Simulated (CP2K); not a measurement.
Consider sulfuric acid at its PBE geometry (Å).

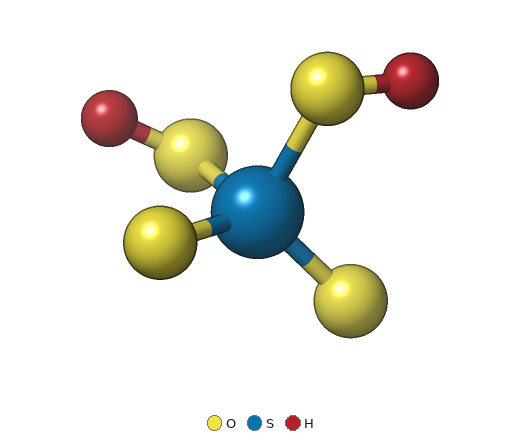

The molecule (oxygen yellow, sulfur blue, hydrogen red).

```xyz
7

O    -0.8536    1.0472   -0.2344
S    -0.2126   -0.4032    0.0362
O     1.3644   -0.0693    0.1325
O    -0.4761   -1.1702   -1.1486
O    -0.5789   -0.8139    1.3573
H    -0.9729    1.4847    0.6335
H     1.7297   -0.0752   -0.7766
```

Method: CP2K XAS_TDP, all-electron GAPW, PBEh(45%), aug-cc-pVDZ, TDA, GW2X-corrected core level, ZORA, spin–orbit coupling.

Q: Predict the bright core excitations at the S L₂,₃ edge.

Leading lines: S2 174.03 eV. The leading line of an atom is its first one with 35 % of the strongest within 2.5 eV of its lowest line over the strength cut. Core ionisation energies at this level: S2 178.40/178.41/179.57 eV; the 2p½ level lies 1.17 eV above the 2p3/2 pair.

The first six lines of each atom computed with a strength over 0.0003:

```csv
atom,energy (eV),states,"strength, one atom",above the computed threshold
S2 (bonded to 4 O),174.03,1,0.0035,
,174.05,1,0.0040,
,174.12,1,0.0060,
,174.19,2,0.0007,
,174.21,1,0.0003,
,174.47,2,0.0004,
```

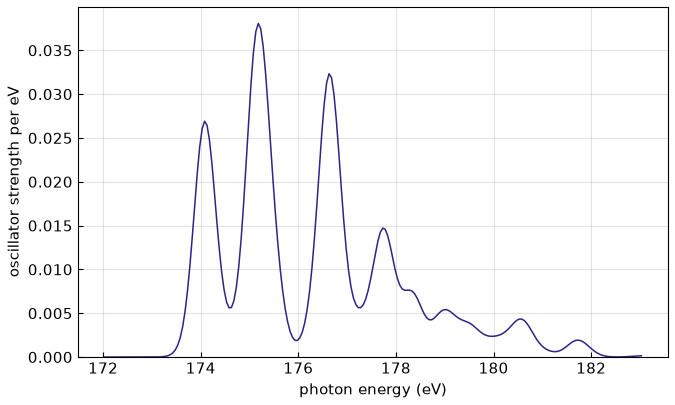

All atoms added, broadened by 0.5 eV.

Lines are vertical, at one geometry, with no vibrational structure. GW2X ionisation energies and lines can be off by 1 to 2 eV either way, and a good line position may hide errors that cancel. Rydberg lines, and the discretised continuum above threshold, depend on the basis and the box.

The run (CP2K, core-level spectrum, PBEh(45%), all-electron, H2O4S, 7 atoms, basis aug-cc-pVDZ) took 16 s on 2 threads of Arm Neoverse V1, shared host.

[Banner, clock and machine lines of the logs are left out without a mark of their own.]

[Logs are printed without paths, hosts, clocks, repeated set-up lines and the standing remarks that a program may print on its own settings, such as how far it seeks lower states.]

[Hosts, paths, dates, database ids (printed as entryN), source tags and the programs' standing remarks are cut or masked in the printed files.]
